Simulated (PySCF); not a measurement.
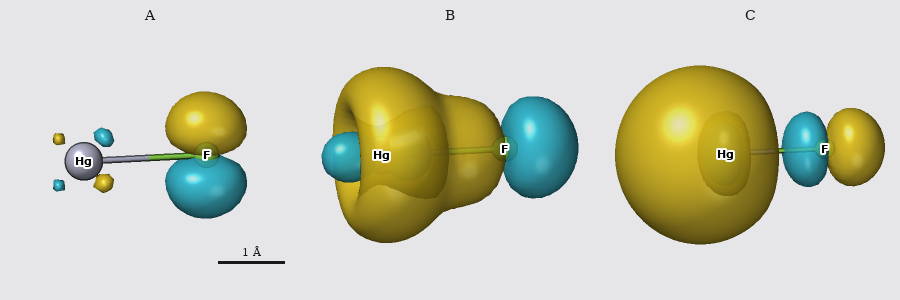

*HgF (charge +1). Three frontier orbitals, each drawn at the value that holds 80 % of its norm (yellow and cyan are the two phases), in no order; of a degenerate pair one member is drawn.*

Core potentials replace the inner electrons of Hg.

All numbers below come from PBE0/def2-SVPD, non-relativistic Hamiltonian with scalar-relativistic core potentials where named, at a bond length of 1.941 Å in PySCF.

Name the orbitals and rank them from lowest to highest energy.

Answer. Orbital B: σ, occupied, −18.02 eV; shared between the atoms (Hg 50 %, F 50 %).
Orbital A: π, occupied, −17.32 eV; mainly on F (95 %).
Orbital C: σ, empty, −12.48 eV; mainly on Hg (80 %).
